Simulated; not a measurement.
## Single-point calculation of C₂H₃F

C₂H₃F, computed with PBE0/def2-TZVP, RKS, dispersion D4.

The geometry was optimised with wB97X-V/def2-SVP.

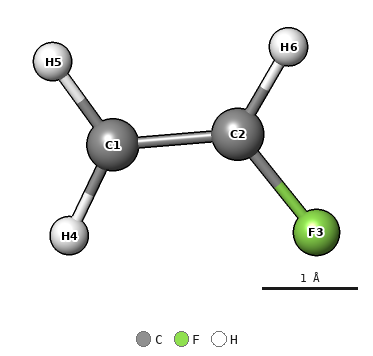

Figure 1. The input geometry (ball-and-stick view, seen at a tilt; atoms are numbered from 1 in the order of the input).

### Input
```yaml
crystal:
  periodic: [false, false, false]
  atoms:
    - {symbol: C, position_ang: [-0.445848, 0.732321, -0.094229]}
    - {symbol: C, position_ang: [0.305993, -0.343180, -0.288574]}
    - {symbol: F, position_ang: [-0.102668, -1.381033, -1.024370]}
    - {symbol: H, position_ang: [-1.443033, 0.808467, -0.536879]}
    - {symbol: H, position_ang: [-0.065525, 1.554234, 0.515927]}
    - {symbol: H, position_ang: [1.312382, -0.494409, 0.119424]}
basis:
  gaussian:
    orbitals: def2-TZVP
hamiltonian:
  xc: {name: PBE0}
  dispersion: d4
```

Run on 1 thread of Arm Neoverse V2, 24 GiB of memory available, shared host.

Launched with:
```bash
dft run run.yaml --threads 1 --pin off --max-ram 3480MiB --events-out events.jsonl --progress --plain --runs-dir runs
```

### Output
```
Functional definition: PBE0
  name "PBE0"
  parameter a = 0.25
  parameter kappa = 0.804
  parameter beta = 0.06672455060314922
  exchange = (1 - a)*pbe_x(kappa = kappa, mu = beta*pi^2/3) + a*exact_x
  correlation = pbe_c(beta = beta)
648 factors; their error is unknown
mean field evaluation 1: about -4831.4874 eV, gradient 4.3e1 eV
mean field evaluation 2: about -4830.6149 eV, gradient 4.4e1 eV
mean field evaluation 4: about -4835.5956 eV, gradient 2.5e0 eV
mean field evaluation 8: about -4835.6038 eV, gradient 3.4e-2 eV
mean field evaluation 16: about -4835.6100 eV, gradient 2.0e-5 eV
mean field -4835.61000568 eV, -177.7053900145 hartree, gradient 2.0e-5 eV, S^2 0.000000; 0 other end points of the search recorded, 0 dependent functions left out
reference -4835.61002638 eV, -177.7053907754 hartree; 12, 12 occupied and 99, 99 virtual orbitals, 648 factors
Total energy: -4835.65820798 eV, -177.7071614165 hartree
```

### Key numbers

- outcome: converged
- total energy: −177.707161 hartree
- SCF energy: −177.705391 hartree
- dispersion energy: −0.001771 hartree
- basis functions: 111
- SCF solution under orbital rotations: stable
- wall time: 1.3 s
- peak memory: 0.14 GiB
